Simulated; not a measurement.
## Single-point calculation of CuO2

- system: CuO2 (3 atoms in the cell)
- method: DFT, PBE, plane waves, norm-conserving potentials, no spin polarisation

The structure was made by a generator, so it may or may not be a known phase. Figures and captions count atoms from 1; the log counts them from 0 in places.

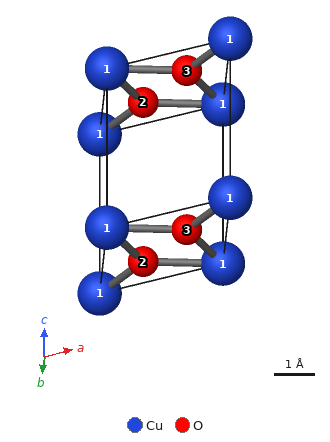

The structure as given in the input (ball-and-stick view of the cell of the calculation, seen at an oblique angle; atoms are numbered from 1 in the order of the input).

### Input
```yaml
crystal:
  lattice:
    - [3.5119865452, 0.0, 0.0]
    - [-1.7559932726, 3.0414695658, 0.0]
    - [0.0, 0.0, 4.5933819522]
  atoms:
    - { symbol: Cu, position: [0.0, 0.0, 0.0] }
    - { symbol: O, position: [0.3333333333, 0.6666666667, 0.0] }
    - { symbol: O, position: [0.6666666667, 0.3333333333, 0.0] }
basis:
  xc_grid: 2
kpoints:
  mp_grid: { grid: [18, 18, 12] }
hamiltonian:
  xc: pbe
  pseudopotentials: { kind: nc }
scf:
  occupations: { method: gaussian, width: 0.1 }
  initial_density: { chi_scale: 0.3 }
output:
  forces: true
  eigenvalues: true
  stress: true
```

Run on 1 thread of Intel Xeon (Granite Rapids), 128 GiB of memory available, shared host.

Launch command:
```bash
dft run input.yaml --threads 1 --pin off --max-ram 2560MiB --backend cpu --events-out ev --progress --plain --runs-dir out
```

### What the program printed
```
Engine: dft, x86_64-unknown-linux-gnu
Pseudopotentials: kind: nc
Pseudopotential: Cu, nc, valence charge 19, recommended cutoff 1251.723767 eV (normal), Cu.nc.paw
Pseudopotential: O, nc, valence charge 6, recommended cutoff 1240 eV (normal), O.nc.paw
Functional definition: PBE
  parameter kappa = 0.804
  parameter beta = 0.06672455060314922
  exchange = pbe_x(kappa = kappa, mu = beta*pi^2/3)
  correlation = pbe_c(beta = beta)
Crystal: 3 atoms, lattice volume = 49.065 Å³
Basis set: ecut = 1251.723767 eV, 4929 PW (Γ), exchange–correlation on 90×90×108 points (8 copies of the dense FFT grid, shifted against one another)
Bands: 20, of which v1, the nominal top of the filled ones, is band 16 counted from 1 (15 counted from 0)
Symmetry: 24 space group operations
Space group: P6/mmm (ITA 191), of the structure as read, at distance tolerance 3.7e-5 Å
k-points: 259 of 3888
Non-local potential: Cu, projectors of the file, l = 0: 2, l = 1: 2, l = 2: 2, l = 3: 1
Non-local potential: O, projectors of the file, l = 0: 2, l = 1: 2, l = 2: 1
Initial density: superposition of atomic densities (chi_scale 0.3, normalization cell, long waves kept (reshape's long-wave potential 0.03 eV rms))
Initial wavefunctions: pseudopotential atomic-orbital guess
Functional: x = pbe(κ = 0.804, μ = 0.2195149727645171), c = pbe(β = 0.06672455060314922)
SCF iter   1: F=—  HF=-6117.502441 eV  |F-HF|=—  |Δ(HF+E_count)|=         —  Δρ=4.91e-1  dr2=1.05e2  ethr=3.10e-3  ⟨swp⟩=6.0  Hψ=29769  notcnv=0
preconditioner: auto → LDOS  [metal: Δε(μ)=0.009 eV  Ē_g=15.493 eV  σ=0.100 eV  W_gap=0.05  n_scr=20 (ndim 8)  ℏωp=25.4 eV  f_vac=0.387  D(μ)=1.67/eV (n_scr^D=20)  β→1.0]
SCF iter   2: F=—  HF=-6105.999926 eV  |F-HF|=—  |Δ(HF+E_count)|=    1.15e1  Δρ=6.65e-1  dr2=1.61e2  ethr=3.10e-3  ⟨swp⟩=4.7  Hψ=18616  notcnv=0  defer=63
SCF iter   3: F=—  HF=-6086.343382 eV  |F-HF|=—  |Δ(HF+E_count)|=    1.97e1  Δρ=8.84e-2  dr2=3.64e0  ethr=3.10e-3  ⟨swp⟩=4.0  Hψ=16208  notcnv=0  defer=47
SCF iter   4: F=—  HF=-6086.086844 eV  |F-HF|=—  |Δ(HF+E_count)|=   2.57e-1  Δρ=1.01e-1  dr2=3.00e0  ethr=3.10e-3  ⟨swp⟩=3.3  Hψ=11574  notcnv=0  defer=1
SCF iter   5: F=—  HF=-6085.868245 eV  |F-HF|=—  |Δ(HF+E_count)|=   2.19e-1  Δρ=5.34e-2  dr2=1.01e0  ethr=3.10e-3  ⟨swp⟩=2.2  Hψ=8366  notcnv=0
SCF iter   6: F=—  HF=-6085.762208 eV  |F-HF|=—  |Δ(HF+E_count)|=   1.06e-1  Δρ=2.85e-2  dr2=3.40e-1  ethr=3.10e-3  ⟨swp⟩=2.0  Hψ=5947  notcnv=0
SCF iter   7: F=—  HF=-6085.733672 eV  |F-HF|=—  |Δ(HF+E_count)|=   2.85e-2  Δρ=1.45e-2  dr2=9.98e-2  ethr=1.10e-3  ⟨swp⟩=2.2  Hψ=7483  notcnv=0
SCF iter   8: F=—  HF=-6085.718056 eV  |F-HF|=—  |Δ(HF+E_count)|=   1.56e-2  Δρ=6.43e-3  dr2=1.49e-2  ethr=3.22e-4  ⟨swp⟩=2.0  Hψ=7630  notcnv=0
SCF iter   9: F=—  HF=-6085.717235 eV  |F-HF|=—  |Δ(HF+E_count)|=   8.21e-4  Δρ=3.46e-3  dr2=5.17e-3  ethr=4.82e-5  ⟨swp⟩=2.0  Hψ=7908  notcnv=0
SCF iter  10: F=—  HF=-6085.716276 eV  |F-HF|=—  |Δ(HF+E_count)|=   9.59e-4  Δρ=1.51e-3  dr2=5.43e-4  ethr=1.67e-5  ⟨swp⟩=2.2  Hψ=6409  notcnv=0
SCF iter  11: F=—  HF=-6085.716213 eV  |F-HF|=—  |Δ(HF+E_count)|=   6.27e-5  Δρ=1.49e-4  dr2=4.09e-6  ethr=1.75e-6  ⟨swp⟩=2.1  Hψ=6387  notcnv=0
SCF iter  12: F=—  HF=-6085.716393 eV  |F-HF|=—  |Δ(HF+E_count)|=   1.79e-4  Δρ=4.90e-5  dr2=6.80e-7  ethr=1.32e-8  ⟨swp⟩=2.3  Hψ=8754  notcnv=0
SCF iter  13: F=—  HF=-6085.716393 eV  |F-HF|=—  |Δ(HF+E_count)|=   4.68e-8  Δρ=2.38e-5  dr2=1.07e-7  ethr=2.19e-9  ⟨swp⟩=2.4  Hψ=8498  notcnv=0
SCF iter  14: F=-6085.716393 eV  HF=-6085.716393 eV  |F-HF|=4.16e-9  |Δ(HF+E_count)|=   1.77e-8  Δρ=4.54e-6  dr2=4.93e-9  ethr=3.23e-10  ⟨swp⟩=4.7  Hψ=20631  notcnv=0
SCF 1 converged in 14 iterations: F = -6085.716393 eV  dr2 = 4.93e-9
```

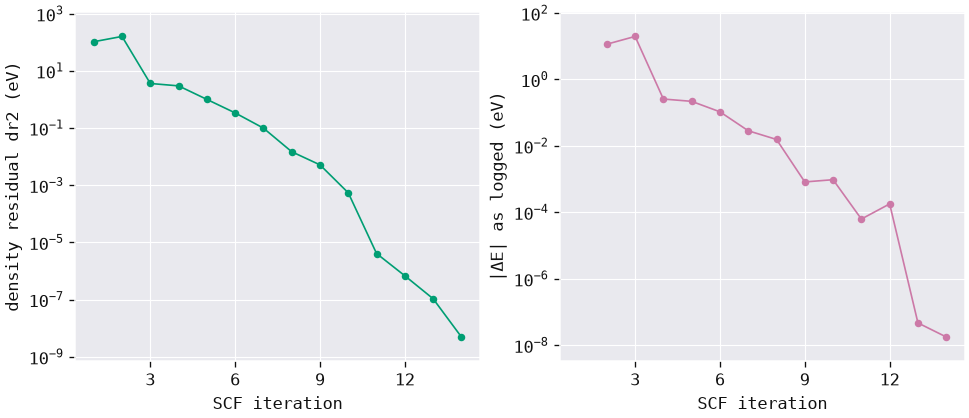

Convergence of the self-consistent field: density residual dr2 and size of the energy change against the SCF iteration. The residual falls almost steadily, with no more than small rises.

```
SCF converged after 14 iterations
Free energy (F): -6085.716393 eV
Harris-Foulkes:  -6085.716393 eV  (|F-HF|=4.16e-9)
Internal energy: -6085.705257 eV  (E = F + TS)
E sigma→0 (E₀):  -6085.710825 eV
Entropy (-TS):   -0.011136 eV (-3.712 meV/atom)
Fermi energy:    3.120763 eV
--- Per-component energies (eV) ---
  E_band       = -676.027580
  E_kinetic    = 2985.906839
  E_local      = -7970.376889  (includes V_loc(G=0)·N_el)
  E_nonlocal   = -1063.962820
  E_hartree    = 3140.024847
  E_xc         = -883.884968
  E_vxc        = -907.649980  (∫ρ·V_xc dr)
  E_ewald      = -2293.412265
  E_smearing   = -0.011136  (= −TS)
  E_closure    = 0.000000  (closes the sum)
  Σ components = -6085.716393   (vs F -6085.716393, Δ=0.00e0)
--- Forces (eV/Å), atoms counted from 1 ---
  atom   1  Cu     0.00000000    -0.00000000     0.00000000
  atom   2  O      0.00000000    -0.00000000    -0.00000000
  atom   3  O      0.00000000     0.00000000     0.00000000
  max |Σ_I F_I| component: 1.26e-29 eV/Å
--- Stress (GPa, compression-positive) ---
        0.131305       0.000000      -0.000000
        0.000000       0.131305       0.000000
       -0.000000       0.000000       0.040645
  P = ⅓ Tr σ = 0.1011 GPa (1.011 kbar)
--- Band table (eV; the first three rows and the last of 259) ---
  k-point 0: bands = ["-109.6514", "-67.3093", "-67.3093", "-66.4046", "-16.8014", "-11.7053", "-3.5714", "-3.5714", "-0.6315", "0.8289", "0.8289", "0.9508", "1.9998", "1.9998", "2.7734", "2.7734", "3.1707", "6.5945", "12.9538", "13.1819"]
  k-point 1: bands = ["-109.6514", "-67.3093", "-67.3093", "-66.4046", "-16.8010", "-11.7053", "-3.5712", "-3.5712", "-0.6525", "0.8286", "0.8286", "0.9603", "2.0002", "2.0002", "2.7735", "2.7735", "3.1692", "6.6644", "12.2819", "13.8751"]
  k-point 2: bands = ["-109.6514", "-67.3092", "-67.3092", "-66.4046", "-16.7999", "-11.7050", "-3.5708", "-3.5708", "-0.7080", "0.8276", "0.8276", "0.9846", "2.0013", "2.0013", "2.7737", "2.7737", "3.1651", "6.8694", "11.5256", "14.7013"]
  k-point 258: bands = ["-109.6514", "-67.3105", "-67.3105", "-66.4044", "-14.6171", "-14.6171", "-4.3597", "-0.7486", "-0.7486", "-0.1911", "-0.1911", "1.2706", "2.0352", "2.0352", "2.3583", "2.3583", "4.4495", "9.3110", "10.7445", "14.1559"]
```

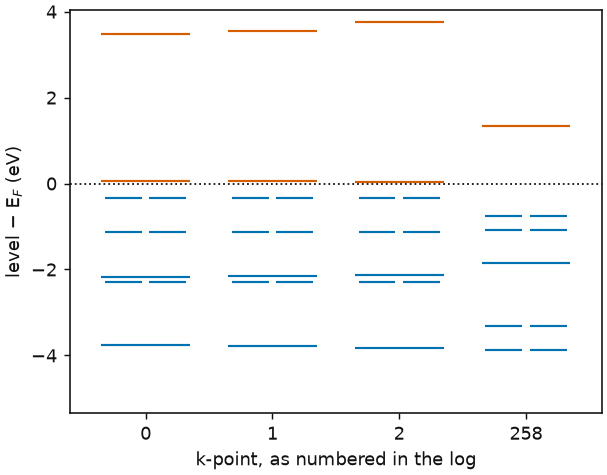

Kohn–Sham levels near the Fermi level (dotted) at the few k-points that the log prints; levels within 0.02 eV of each other stand side by side. The system is metallic on the full mesh.

### Summary

| quantity | value |
| --- | --- |
| outcome | converged |
| space group (tolerance 0.01 Å) | P6/mmm (191) |
| electrons treated | 31 |
| free energy | −6085.7164 eV |
| Fermi energy | 3.121 eV |
| gap on the k-point mesh | none (metallic) |
| pressure | 0.10 GPa |
| largest force (length of the vector) | under 0.001 eV/Å |
| wall time | 36 s |
| peak memory | 0.96 GiB |

Settings chosen away from the usual ones: basis.xc_grid set to 2; scf.initial_density.chi_scale set to 0.3; hamiltonian.pseudopotentials set to {"kind": "nc"}; basis.ecutwfc removed. The run has no spin polarisation, so a magnetic state may lie lower.
